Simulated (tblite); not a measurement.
# Geometry relaxation, with input and output: C4H4O2 (charge +1)

- system: C4H4O2, charge +1, multiplicity 2, SMILES O=C1C[CH]C=[O+]1
- method: GFN2-xTB geometry optimisation, gas phase (tblite 0.8.0)

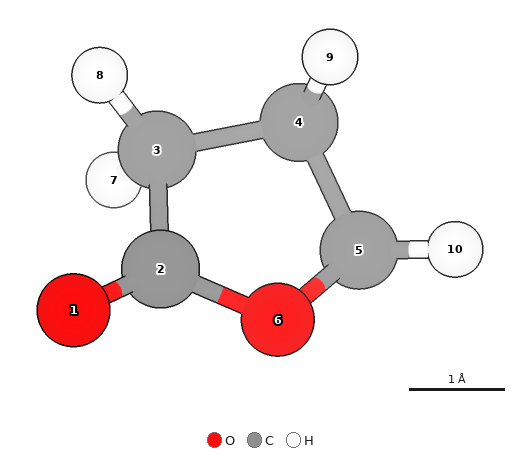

Figure 1. The input geometry (ball-and-stick view, seen at a tilt; atoms are numbered from 1 in the order of the input). Bond lengths as drawn: C–C 1.49 to 1.54 Å, C–H 1.09 to 1.11 Å and C–O 1.21 to 1.42 Å.

Input:
```
{"job": {"kind": "relax", "xc": "GFN2-xTB", "basis": "xTB"}, "charge": 1, "multiplicity": 2}
O      2.210700     0.925800    -1.101800
C      1.134300     0.569400    -0.690300
C      0.855100    -0.698800     0.138000
C     -0.518800    -0.368700     0.732200
C     -1.116800     0.560800    -0.273200
O     -0.016600     1.243500    -0.866700
H      0.790500    -1.528900    -0.586100
H      1.662000    -0.892700     0.846200
H     -0.378000     0.133500     1.711700
H     -1.807300     1.311300     0.141800
```

The first line tells a small driver script what to run in tblite; the rest is the geometry in Å.

Hardware: 1 CPU thread, shared host.

Launch command:
```bash
OMP_NUM_THREADS=1 python <driver script> task.json out
```

What the program printed:
```
step      E/eV     max force
  0    -492.45782    5.421
  1    -493.18488    3.763
  2    -493.50827    4.363
  3    -493.92107    1.602
  4    -494.15032    2.003
  5    -494.33217    1.420
  6    -494.44319    1.063
  7    -494.54246    0.838
  8    -494.59940    0.750
  9    -494.65044    0.620
 10    -494.68822    0.591
 11    -494.72442    0.517
 12    -494.75643    0.647
 13    -494.77644    0.461
 14    -494.79144    0.344
 15    -494.80149    0.315
 16    -494.80978    0.257
 17    -494.81639    0.307
 18    -494.82892    0.336
 19    -494.84235    0.357
 20    -494.85631    0.277
 21    -494.86447    0.243
 22    -494.86912    0.202
 23    -494.87422    0.203
 24    -494.87953    0.239
 25    -494.88429    0.250
 26    -494.88847    0.213
 27    -494.89244    0.192
 28    -494.89602    0.198
 29    -494.89892    0.151
 30    -494.90158    0.134
 31    -494.90356    0.166
 32    -494.90518    0.181
 33    -494.90657    0.149
 34    -494.90765    0.078
 35    -494.90835    0.068
 36    -494.90886    0.075
 37    -494.90938    0.091
 38    -494.90992    0.094
 39    -494.91039    0.081
 40    -494.91068    0.052
 41    -494.91086    0.040
 42    -494.91101    0.040
 43    -494.91119    0.037
 44    -494.91133    0.036
 45    -494.91141    0.029
 46    -494.91145    0.018
 47    -494.91146    0.011
 48    -494.91147    0.005
```

Trajectory as extended XYZ (Å, eV, eV/Å), 21 of the 49 frames kept, from step=0 to step=48:
```
10
Properties=species:S:1:pos:R:3:forces:R:3 step=0 energy=-492.45782
O     2.2107    0.9258   -1.1018   -2.1990  -0.7650   0.8670
C     1.1343    0.5694   -0.6903    2.1820   0.5800  -1.1340
C     0.8551   -0.6988    0.1380   -1.5550  -0.0960   0.7270
C    -0.5188   -0.3687    0.7322    2.3420   2.2410  -2.7340
C    -1.1168    0.5608   -0.2732    3.9810   1.8880   3.1580
O    -0.0166    1.2435   -0.8667   -2.8630  -1.8340   0.0310
H     0.7905   -1.5289   -0.5861    0.1520   0.0440   0.1330
H     1.6620   -0.8927    0.8462   -0.1340  -0.1860   0.0520
H    -0.3780    0.1335    1.7117   -1.2520  -1.2510   0.0380
H    -1.8073    1.3113    0.1418   -0.6540  -0.6220  -1.1370
10
Properties=species:S:1:pos:R:3:forces:R:3 step=2 energy=-493.50827
O     2.2029    0.9252   -1.0999   -2.5700  -0.6440   0.7410
C     1.1353    0.5569   -0.7028    2.2530   0.3030  -1.4280
C     0.8129   -0.7059    0.1598    2.5080  -0.2510  -1.0430
C    -0.4250   -0.2846    0.6538   -0.4270  -0.7430   4.0390
C    -0.9689    0.6508   -0.1470   -2.8510   1.8410   1.3050
O    -0.1197    1.1818   -0.8816    2.6250   1.6000  -3.0960
H     0.7961   -1.5252   -0.5794   -0.0020  -0.0260   0.0960
H     1.6507   -0.9006    0.8472   -0.4000  -0.1700   0.0160
H    -0.4337    0.0744    1.7090   -0.8480  -1.3290  -0.1120
H    -1.8355    1.2824    0.0926   -0.2880  -0.5810  -0.5180
10
Properties=species:S:1:pos:R:3:forces:R:3 step=5 energy=-494.33217
O     2.1731    0.9305   -1.1057    1.0370   0.3350  -0.6080
C     1.1433    0.5284   -0.7653   -0.6380   0.0550  -0.3370
C     0.8730   -0.6901    0.1272   -0.5420   0.2920   0.2920
C    -0.3658   -0.2291    0.7402   -0.0440   1.1900  -0.1650
C    -0.9133    0.7996   -0.0335    0.3180  -0.1820  -1.1040
O    -0.0953    1.1804   -1.0046   -0.2840  -0.4810   0.9680
H     0.7982   -1.5342   -0.5748   -0.0720  -0.0580   0.1040
H     1.6399   -0.9238    0.8605    0.2910  -0.1110  -0.0170
H    -0.5328   -0.0574    1.7750   -0.3600  -1.0310   0.9080
H    -1.9051    1.2509    0.0327    0.2930  -0.0090  -0.0420
10
Properties=species:S:1:pos:R:3:forces:R:3 step=7 energy=-494.54246
O     2.1894    0.9416   -1.1359   -0.1390  -0.1860  -0.4380
C     1.1414    0.5266   -0.8173    0.4940   0.2450   0.2270
C     0.8715   -0.6649    0.1297   -0.3460   0.1220   0.4670
C    -0.3433   -0.1439    0.7811    0.0280   0.3410   0.3730
C    -0.8872    0.8489   -0.0363   -0.3540  -0.6980  -0.0360
O    -0.0887    1.1634   -1.0202   -0.0240   0.1840  -0.0440
H     0.7936   -1.5393   -0.5640   -0.2170   0.3360   0.4320
H     1.6502   -0.9391    0.8628   -0.0300   0.1550  -0.3470
H    -0.5962   -0.1760    1.8479   -0.0140  -0.6100  -0.5750
H    -1.9157    1.2378    0.0038    0.6010   0.1110  -0.0590
10
Properties=species:S:1:pos:R:3:forces:R:3 step=10 energy=-494.68822
O     2.1978    0.9290   -1.2016   -0.2020  -0.2370  -0.1840
C     1.1635    0.5450   -0.8131   -0.0590  -0.0340   0.1230
C     0.8533   -0.6290    0.1685    0.5280   0.2440  -0.1040
C    -0.3334   -0.0948    0.8221   -0.0470  -0.5140  -0.1250
C    -0.8966    0.8098   -0.0605    0.0850   0.2260   0.2250
O    -0.0832    1.1647   -1.0192    0.1200  -0.0410   0.0090
H     0.7617   -1.5050   -0.5134   -0.3120   0.2480   0.2240
H     1.6592   -0.9296    0.8374    0.1930   0.1120   0.1630
H    -0.6292   -0.2881    1.8449   -0.1500  -0.1640  -0.2320
H    -1.8780    1.2532   -0.0133   -0.1550   0.1590  -0.0990
10
Properties=species:S:1:pos:R:3:forces:R:3 step=12 energy=-494.75643
O     2.1882    0.9009   -1.2635    0.0630  -0.0460  -0.1360
C     1.1730    0.5535   -0.8003   -0.1430  -0.1490  -0.2790
C     0.8800   -0.5860    0.1903    0.1310   0.0500   0.0800
C    -0.3263   -0.1015    0.8391   -0.1280  -0.0290  -0.6340
C    -0.8902    0.8075   -0.0519    0.1310   0.2230   0.1600
O    -0.0769    1.1600   -1.0155    0.0160   0.0230   0.3780
H     0.7141   -1.4607   -0.4601   -0.1160  -0.0610  -0.0970
H     1.6823   -0.9132    0.8341    0.4340   0.0690   0.3750
H    -0.6655   -0.3795    1.8151   -0.2270  -0.0900   0.1530
H    -1.8637    1.2743   -0.0355   -0.1610   0.0100   0.0010
10
Properties=species:S:1:pos:R:3:forces:R:3 step=14 energy=-494.79144
O     2.1804    0.8795   -1.3057    0.1060   0.0190  -0.1840
C     1.1750    0.5509   -0.8058   -0.0290  -0.1240  -0.1860
C     0.9064   -0.5627    0.2063   -0.1980  -0.2360   0.1530
C    -0.3305   -0.1166    0.8306   -0.0180   0.1200  -0.1570
C    -0.8838    0.8219   -0.0353   -0.0440   0.0090  -0.0130
O    -0.0709    1.1625   -0.9982    0.0790   0.2810   0.1770
H     0.6808   -1.4361   -0.4326    0.1340  -0.1210  -0.0860
H     1.7161   -0.8980    0.8508    0.1680   0.1490   0.1500
H    -0.6953   -0.4324    1.7902   -0.1630  -0.0350   0.0450
H    -1.8631    1.2862   -0.0485   -0.0350  -0.0630   0.1020
10
Properties=species:S:1:pos:R:3:forces:R:3 step=17 energy=-494.81639
O     2.1785    0.8664   -1.3359   -0.2020  -0.2050  -0.0430
C     1.1755    0.5394   -0.8218    0.1230   0.0940   0.1510
C     0.9060   -0.5750    0.2176    0.0490   0.0730  -0.1740
C    -0.3411   -0.1240    0.8189    0.0340  -0.0450   0.1390
C    -0.8853    0.8287   -0.0336    0.0230   0.0140   0.0270
O    -0.0560    1.1945   -0.9717    0.0740   0.0920  -0.0220
H     0.6865   -1.4441   -0.4328    0.2060  -0.1230   0.0680
H     1.7401   -0.8728    0.8720   -0.2410   0.1490  -0.1170
H    -0.7195   -0.4433    1.7777   -0.1060  -0.0100  -0.0940
H    -1.8698    1.2853   -0.0386    0.0390  -0.0370   0.0650
10
Properties=species:S:1:pos:R:3:forces:R:3 step=19 energy=-494.84235
O     2.1632    0.8246   -1.3978   -0.1740  -0.2200   0.0710
C     1.1823    0.5329   -0.8226    0.0390   0.1860   0.0820
C     0.9071   -0.5759    0.2200    0.0740   0.2590  -0.2340
C    -0.3468   -0.1321    0.8159   -0.0770  -0.1030   0.0270
C    -0.8783    0.8385   -0.0284    0.0970   0.1540   0.0820
O    -0.0307    1.2459   -0.9334   -0.0910  -0.2100   0.0940
H     0.7127   -1.4634   -0.4159    0.2230  -0.0740   0.1620
H     1.7487   -0.8189    0.8859   -0.2380  -0.0120  -0.1040
H    -0.7731   -0.4788    1.7497    0.0420   0.0190  -0.1920
H    -1.8703    1.2824   -0.0215    0.1060   0.0000   0.0120
10
Properties=species:S:1:pos:R:3:forces:R:3 step=22 energy=-494.86912
O     2.1366    0.7632   -1.4618    0.0240   0.0560   0.0040
C     1.1846    0.5362   -0.8166   -0.1170  -0.0380  -0.1520
C     0.9090   -0.5601    0.2077   -0.0770  -0.0230   0.0970
C    -0.3546   -0.1477    0.8046   -0.0680   0.0130  -0.0880
C    -0.8618    0.8653   -0.0037   -0.0370   0.0210   0.0110
O    -0.0131    1.2875   -0.8901   -0.0190   0.0200  -0.0490
H     0.7675   -1.4895   -0.3797    0.1740   0.0010   0.1030
H     1.7364   -0.7622    0.8938    0.0140  -0.1050   0.0750
H    -0.8281   -0.5187    1.6999    0.0970  -0.0980  -0.0350
H    -1.8615    1.2811   -0.0023    0.0100   0.1530   0.0330
10
Properties=species:S:1:pos:R:3:forces:R:3 step=24 energy=-494.87953
O     2.1237    0.7376   -1.4911   -0.1230   0.1040   0.0400
C     1.1753    0.5363   -0.8280    0.0450  -0.1220  -0.0460
C     0.9052   -0.5506    0.2084    0.0250  -0.1270   0.0640
C    -0.3655   -0.1541    0.7929    0.0430   0.0050  -0.0070
C    -0.8570    0.8840    0.0109   -0.0550  -0.0620  -0.1230
O    -0.0084    1.3046   -0.8757    0.0110   0.1050  -0.1260
H     0.8114   -1.5009   -0.3493    0.0730  -0.0300   0.0070
H     1.7295   -0.7476    0.9039    0.0000   0.0050   0.0940
H    -0.8444   -0.5507    1.6712    0.0420  -0.1000   0.0330
H    -1.8549    1.2966    0.0085   -0.0610   0.2220   0.0640
10
Properties=species:S:1:pos:R:3:forces:R:3 step=26 energy=-494.88847
O     2.1105    0.7269   -1.5100   -0.1880   0.0560   0.0490
C     1.1651    0.5296   -0.8398    0.1920  -0.0420   0.0820
C     0.9013   -0.5501    0.2111    0.0910  -0.0560  -0.0750
C    -0.3756   -0.1592    0.7805    0.0710  -0.0320   0.0120
C    -0.8597    0.8940    0.0104   -0.0190  -0.0370  -0.0910
O    -0.0062    1.3205   -0.8709   -0.0430  -0.0750  -0.0530
H     0.8570   -1.5140   -0.3240   -0.0410  -0.0760  -0.0570
H     1.7219   -0.7401    0.9187   -0.0440   0.1280   0.0730
H    -0.8481   -0.5790    1.6522   -0.0170  -0.0350   0.0050
H    -1.8511    1.3267    0.0236   -0.0010   0.1690   0.0540
10
Properties=species:S:1:pos:R:3:forces:R:3 step=29 energy=-494.89892
O     2.0899    0.7241   -1.5323    0.0180   0.0260   0.0220
C     1.1688    0.5191   -0.8358    0.0430   0.0710  -0.1070
C     0.9071   -0.5545    0.2093   -0.0550  -0.0120  -0.0050
C    -0.3802   -0.1718    0.7655   -0.0640  -0.0200   0.0180
C    -0.8667    0.8941    0.0014    0.0400   0.0040   0.1150
O    -0.0093    1.3250   -0.8675   -0.0180  -0.1500  -0.0070
H     0.8882   -1.5321   -0.3061   -0.0340  -0.0160  -0.0150
H     1.7135   -0.7136    0.9418   -0.0280   0.1090   0.0230
H    -0.8543   -0.6087    1.6309   -0.0210   0.0140  -0.0730
H    -1.8418    1.3737    0.0445    0.1200  -0.0260   0.0290
10
Properties=species:S:1:pos:R:3:forces:R:3 step=31 energy=-494.90356
O     2.0758    0.7135   -1.5583    0.1020   0.0510   0.0130
C     1.1721    0.5163   -0.8396   -0.1320  -0.0600  -0.0810
C     0.9088   -0.5544    0.2077   -0.0470  -0.0280   0.0180
C    -0.3862   -0.1828    0.7561   -0.0130  -0.0210   0.0390
C    -0.8625    0.9015    0.0123    0.0470  -0.0230   0.0110
O    -0.0097    1.3246   -0.8606    0.0410   0.0060  -0.0460
H     0.9104   -1.5451   -0.2877   -0.0100   0.0610   0.0320
H     1.7060   -0.6798    0.9586   -0.0260   0.0600  -0.0190
H    -0.8726   -0.6380    1.6033   -0.0290  -0.0060  -0.0310
H    -1.8270    1.3992    0.0600    0.0680  -0.0410   0.0640
10
Properties=species:S:1:pos:R:3:forces:R:3 step=34 energy=-494.90765
O     2.0652    0.7042   -1.5803    0.0390  -0.0160   0.0430
C     1.1654    0.5074   -0.8553   -0.0430  -0.0510   0.0410
C     0.9049   -0.5559    0.2052    0.0390   0.0250  -0.0300
C    -0.3930   -0.1938    0.7489    0.0340   0.0060  -0.0530
C    -0.8524    0.9088    0.0228   -0.0020   0.0030  -0.0620
O    -0.0059    1.3266   -0.8583   -0.0190   0.0190  -0.0130
H     0.9394   -1.5559   -0.2630   -0.0150  -0.0020   0.0320
H     1.6926   -0.6373    0.9730    0.0190   0.0180  -0.0440
H    -0.8967   -0.6712    1.5718   -0.0310  -0.0060   0.0160
H    -1.8044    1.4223    0.0870   -0.0210   0.0040   0.0700
10
Properties=species:S:1:pos:R:3:forces:R:3 step=36 energy=-494.90886
O     2.0638    0.7011   -1.5813    0.0120  -0.0350   0.0320
C     1.1615    0.5015   -0.8593    0.0630   0.0400   0.0050
C     0.9046   -0.5571    0.2020   -0.0010   0.0100  -0.0040
C    -0.3944   -0.1982    0.7431   -0.0230   0.0090  -0.0350
C    -0.8509    0.9093    0.0208   -0.0220   0.0150   0.0110
O    -0.0054    1.3286   -0.8590   -0.0340  -0.0220  -0.0170
H     0.9490   -1.5606   -0.2544   -0.0100  -0.0320   0.0250
H     1.6886   -0.6213    0.9746    0.0500   0.0040  -0.0380
H    -0.9045   -0.6781    1.5622   -0.0050   0.0050  -0.0150
H    -1.7973    1.4300    0.1030   -0.0300   0.0070   0.0370
10
Properties=species:S:1:pos:R:3:forces:R:3 step=38 energy=-494.90992
O     2.0650    0.6953   -1.5814   -0.0080  -0.0010   0.0100
C     1.1612    0.4985   -0.8609    0.0730   0.0500  -0.0320
C     0.9052   -0.5562    0.1997   -0.0340  -0.0400   0.0300
C    -0.3972   -0.2028    0.7349   -0.0560   0.0030   0.0450
C    -0.8516    0.9107    0.0193   -0.0150   0.0090   0.0480
O    -0.0074    1.3295   -0.8607   -0.0060  -0.0160  -0.0340
H     0.9553   -1.5661   -0.2432   -0.0010  -0.0130   0.0240
H     1.6902   -0.6065    0.9728    0.0420  -0.0020  -0.0330
H    -0.9125   -0.6852    1.5511    0.0180   0.0100  -0.0560
H    -1.7932    1.4380    0.1202   -0.0110   0.0000  -0.0020
10
Properties=species:S:1:pos:R:3:forces:R:3 step=41 energy=-494.91086
O     2.0664    0.6908   -1.5854   -0.0300   0.0220   0.0140
C     1.1633    0.4977   -0.8639   -0.0220  -0.0290   0.0110
C     0.9043   -0.5544    0.2012    0.0120  -0.0140  -0.0010
C    -0.4013   -0.2052    0.7315    0.0110   0.0070   0.0350
C    -0.8508    0.9148    0.0225   -0.0030  -0.0020  -0.0110
O    -0.0109    1.3267   -0.8652    0.0130   0.0120   0.0070
H     0.9587   -1.5703   -0.2273   -0.0010  -0.0100   0.0130
H     1.6959   -0.5926    0.9690    0.0130   0.0010  -0.0170
H    -0.9220   -0.7000    1.5359    0.0010   0.0110  -0.0360
H    -1.7887    1.4477    0.1334    0.0070   0.0010  -0.0140
10
Properties=species:S:1:pos:R:3:forces:R:3 step=43 energy=-494.91119
O     2.0630    0.6893   -1.5896   -0.0290  -0.0040   0.0230
C     1.1622    0.4947   -0.8657   -0.0150   0.0050   0.0040
C     0.9043   -0.5547    0.2023    0.0190   0.0080  -0.0140
C    -0.4020   -0.2054    0.7318    0.0220   0.0090  -0.0230
C    -0.8490    0.9174    0.0246   -0.0020  -0.0110  -0.0080
O    -0.0106    1.3273   -0.8650    0.0070  -0.0060   0.0260
H     0.9624   -1.5737   -0.2175   -0.0060  -0.0150   0.0120
H     1.6987   -0.5834    0.9677    0.0100   0.0000  -0.0080
H    -0.9291   -0.7095    1.5248   -0.0090   0.0090  -0.0030
H    -1.7848    1.4532    0.1383    0.0020   0.0050  -0.0080
10
Properties=species:S:1:pos:R:3:forces:R:3 step=46 energy=-494.91145
O     2.0579    0.6846   -1.5946   -0.0030   0.0000   0.0000
C     1.1603    0.4931   -0.8662    0.0040   0.0160  -0.0060
C     0.9058   -0.5543    0.2029   -0.0050  -0.0050   0.0000
C    -0.4024   -0.2072    0.7289   -0.0040  -0.0070  -0.0070
C    -0.8481    0.9189    0.0265    0.0040  -0.0030   0.0050
O    -0.0085    1.3305   -0.8606    0.0050  -0.0010  -0.0010
H     0.9658   -1.5781   -0.2057   -0.0010   0.0000   0.0070
H     1.7037   -0.5727    0.9654   -0.0020   0.0010  -0.0040
H    -0.9381   -0.7177    1.5117   -0.0010  -0.0020   0.0100
H    -1.7814    1.4582    0.1434    0.0020   0.0010  -0.0040
10
Properties=species:S:1:pos:R:3:forces:R:3 step=48 energy=-494.91147
O     2.0567    0.6830   -1.5967    0.0010   0.0050  -0.0020
C     1.1599    0.4936   -0.8667    0.0010  -0.0040   0.0020
C     0.9058   -0.5543    0.2028   -0.0020  -0.0040   0.0000
C    -0.4032   -0.2086    0.7276   -0.0040  -0.0030   0.0010
C    -0.8476    0.9192    0.0273    0.0010   0.0020   0.0000
O    -0.0077    1.3314   -0.8594    0.0010   0.0030  -0.0020
H     0.9678   -1.5791   -0.2029    0.0000   0.0010   0.0030
H     1.7034   -0.5698    0.9657   -0.0020   0.0020  -0.0040
H    -0.9400   -0.7201    1.5092    0.0020  -0.0020   0.0040
H    -1.7801    1.4599    0.1448    0.0020  -0.0010  -0.0020
```

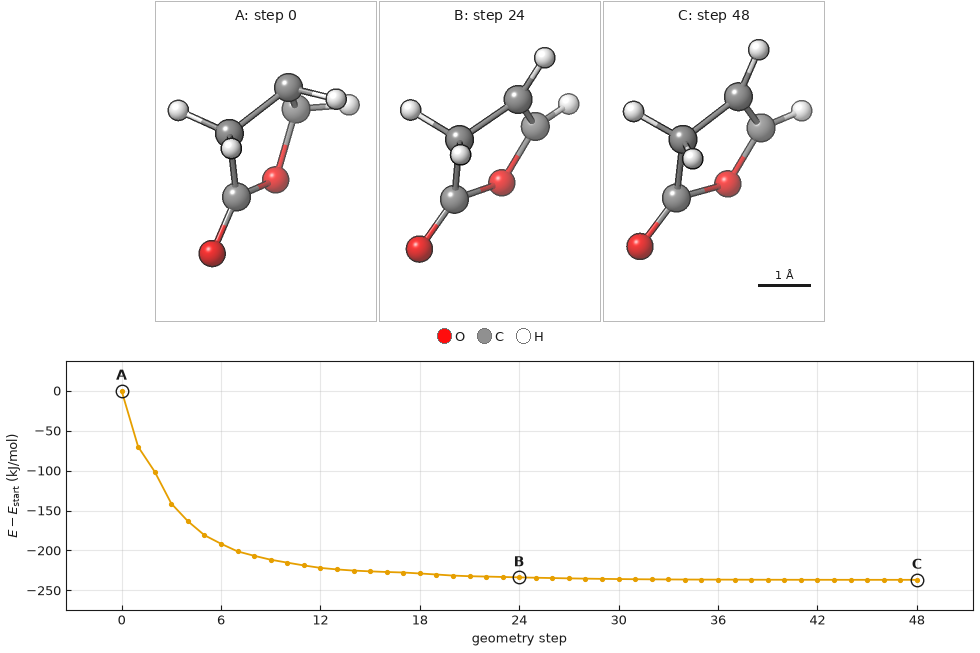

Figure 2. Frames of the relaxation (ball-and-stick view, seen at a tilt) above the curves, on which the letters mark them (steps are counted from 0).

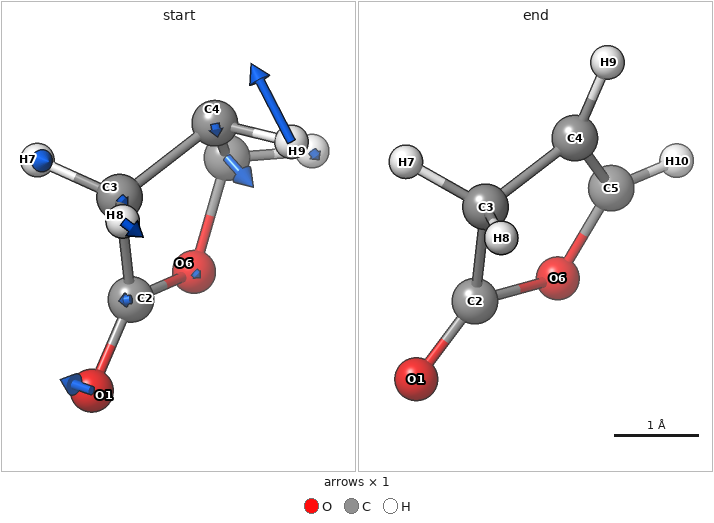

Figure 3. Before (left) and after (right) the relaxation, at one scale (ball-and-stick view, seen at a tilt). The blue arrows give the displacements, at true length. The energy falls by 236.7 kJ/mol in 48 geometry steps. Largest force component: 4 eV/Å at the start, 0.005 eV/Å at the end. The largest move after the best rigid fit is that of H9, 1.08 Å. Largest moves by element: H 1.08 Å, C 0.54 Å, O 0.53 Å. Among the contacts that change: C5–O6 1.424 → 1.289 Å, C4–C5 1.494 → 1.400 Å, C2–O6 1.345 → 1.437 Å, C3–C4 1.533 → 1.452 Å. Among the angles that change: C3–C4–H9 109.0° → 126.8°, C5–C4–H9 111.3° → 126.0°, C4–C5–H10 114.9° → 128.4°. (Atoms are counted from 1 in the order of the input.)

Results in brief:

| quantity | value |
| --- | --- |
| outcome | converged |
| total energy | −494.9115 eV |
| peak memory | 0.46 GiB |

Time and hardware: the GFN2-xTB geometry optimisation behind this (10 atoms in its input) needed 0.28 s on one thread of Arm Neoverse N1. The machine was shared, so the time is rough.
